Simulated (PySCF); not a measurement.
# C₂H₆BOP, SMILES `[PH3+][BH-]1C=CO1`: electronic structure

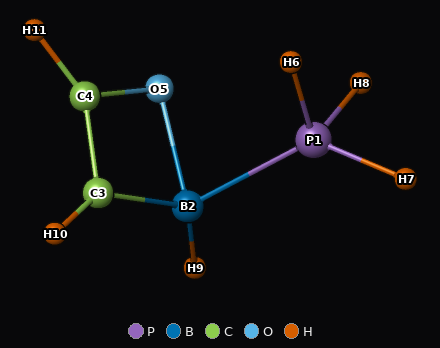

The molecule, with its atoms numbered as below. No frequency check shows the geometry to be a minimum.

Geometry (Å), atoms numbered from 1:

```
P1      -1.4004    0.0785    0.1691
B2       0.1815    0.4914   -0.8267
C3       1.3379    0.9237    0.1744
C4       1.5204   -0.3784    0.3964
O5       0.5585   -0.9797   -0.3752
H6      -1.0832   -0.2975    1.4496
H7      -2.5709    0.8064    0.4475
H8      -2.0017   -1.0659   -0.3001
H9       0.0667    0.7097   -1.9718
H10      1.8909    1.7641    0.5459
H11      2.1779   -0.9860    1.0022
```

### 1. Bonding charge

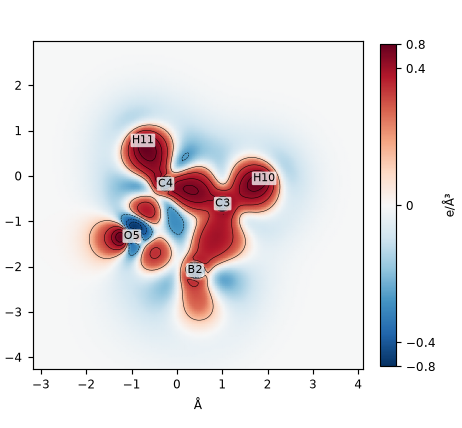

Deformation density (molecule less spherical, spin-averaged free atoms) in the plane of B2, C3, C4, O5, H10 and H11; colour scale in e/Å³, logarithmic beyond ±0.1; red: gain, blue: loss.

PySCF calculation, PBE/cc-pVDZ, gas phase; geometry: GFN2-xTB.

> How much density has each bond in this plane gained at its critical point, relative to the free atoms?

C4–H11: +0.69 e/Å³ at the bond critical point (bond length 1.08 Å, Mayer order 1.0). C3–H10: +0.64 e/Å³ at the bond critical point (bond length 1.07 Å, Mayer order 0.9). C3–C4: +0.61 e/Å³ at the bond critical point (bond length 1.33 Å, Mayer order 1.7). B2–C3: +0.30 e/Å³ at the bond critical point (bond length 1.59 Å, Mayer order 1.1). C4–O5: +0.11 e/Å³ at the bond critical point (bond length 1.37 Å, Mayer order 1.1); up to 0.6 Å beside the axis the gain reaches +0.31 e/Å³. B2–O5: +0.01 e/Å³ at the bond critical point (bond length 1.58 Å, Mayer order 0.8); up to 0.6 Å beside the axis the gain reaches +0.21 e/Å³. In all, 2.3 electrons gather in the regions of gain relative to the promolecule. A small or negative value marks a very polar bond, one between electron-rich atoms, whose free-atom densities already overlap strongly, a long bond to a heavier atom, or a closed-shell contact such as a hydrogen bond.

> Where do the Hirshfeld charges lie?

The highest Hirshfeld charge is on P1 (+0.27 e), the lowest on C3 (−0.17 e).

```csv
atom,charge (e)
P1,+0.27
B2,0.00
C3,−0.17
C4,+0.01
O5,−0.15
H6,+0.02
H7,0.00
H8,+0.02
H9,−0.06
H10,+0.03
H11,+0.04
```

### 2. Local ionisation energy

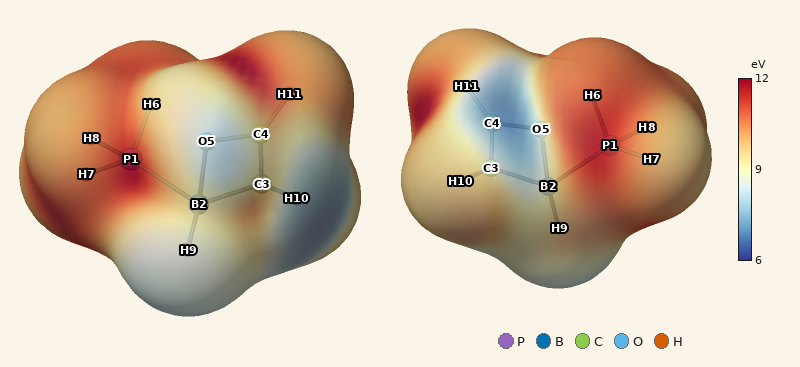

Average local ionisation energy on the surface of electron density 0.001 a.u. (back view left, front view right).

> Where are the most loosely bound electrons on this surface?

The lowest value is 6.5 eV, over C3, off the plane of its three bonds (2.0 Å). Further minima include 6.8 eV, over C3, off the plane of its three bonds (2.1 Å); 8.2 eV, 1.7 Å from O5; 8.2 eV, 1.4 Å from H9. For comparison, the highest occupied orbital lies at −4.9 eV.

### 3. Excited states

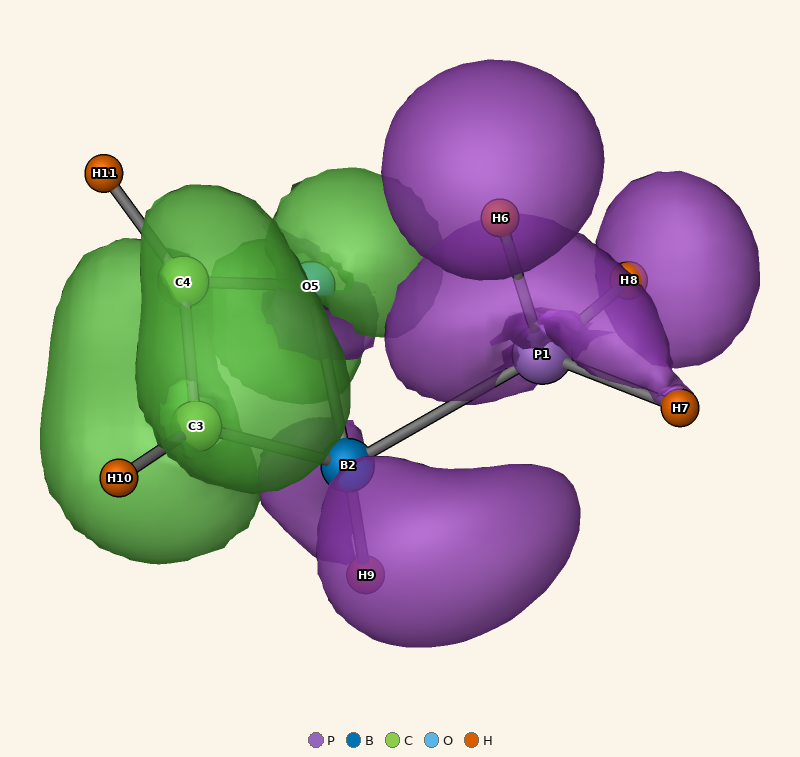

Unrelaxed difference density of S₃ less the ground state (full linear response singlet states), ±0.02 e/Å³; purple: gain, green: loss.

Method: B3LYP/def2-SVP; geometry: GFN2-xTB; program: PySCF. Without diffuse functions Rydberg states are missing, so the states' numbers hold for this basis only.

> How does the charge move on excitation?

0.85 e is displaced in all, of which about 0.7 e passes between atoms: C3 (0.33 e) and O5 (0.21 e) lose electrons and P1 (0.28 e) and H6 (0.17 e) gain them. The state: 5.88 eV (211 nm), f = 0.022, charge transfer, whose energy this functional puts too low; the leading pair carries 99 %; hole on C3 (36 %), O5 (28 %) and C4 (20 %), electron on P1 (31 %), H6 (18 %) and B2 (16 %); their centroids lie 2.0 Å apart.

### 4. Localised orbitals

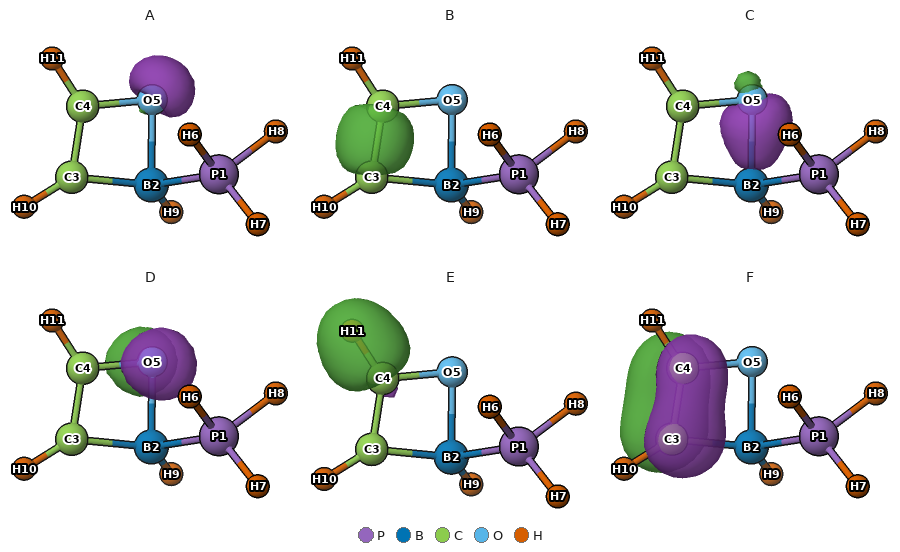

Pipek–Mezey orbitals, occupied; each surface holds about 70 % of the orbital's density. Energies are diagonal elements of the Fock matrix.

PySCF calculation, B3LYP/def2-SVP, gas phase; geometry: GFN2-xTB.

> What does each orbital represent in a Lewis picture?

By panel:
- A: lone pair on O5 (sp1-type) (O5 99 %; −13.9 eV)
- B: σ bond C4–C3 (C4 50 %, C3 49 %; −16.1 eV)
- C: σ bond O5–B2 (O5 73 %, B2 24 %; −15.4 eV)
- D: lone pair on O5 (p-type) (O5 88 %, C4 4 %, C3 3 %; −8.8 eV)
- E: σ bond C4–H11 (C4 56 %, H11 44 %; −14.0 eV)
- F: π bond C3–C4 (C3 50 %, C4 46 %; −7.5 eV)

### 5. Magnetic shielding

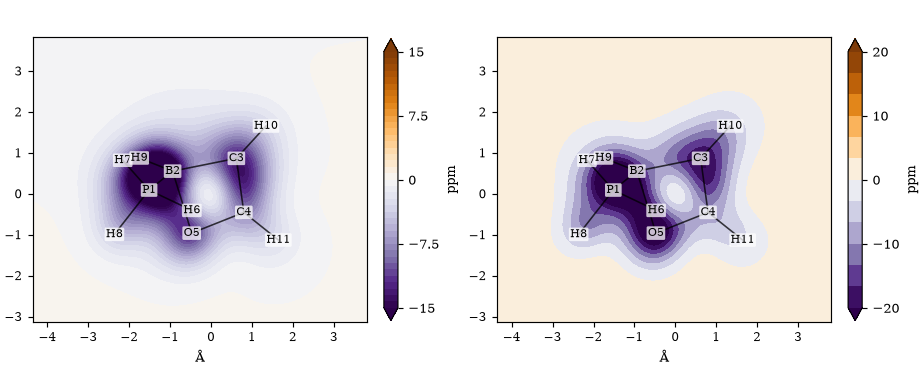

Isotropic NICS 1.0 Å above the plane of the 4-membered ring B2/C3/C4/O5 (left) and NICSzz (the component normal to the ring) 1.0 Å above the plane of the same ring (right); GIAO shieldings; atoms are projected onto the map; negative values mean shielding.

Level of theory: PBE0/6-31G* (PySCF), at a geometry from GFN2-xTB.

> Is the ring aromatic by this magnetic criterion?

It is neither clearly shielded nor deshielded above its centre; an sp³ atom breaks the ring's conjugation, so the values mix its σ bonds and separate π bonds and show no closed π ring current: NICS(0) = −2.7, NICS(1) = −1.4, NICS(1)zz = −1.4 ppm.

The PySCF runs shown took 15 s, 6.1 min, 12 s and 18 s on 1 thread of Arm Neoverse V2 (shared host).
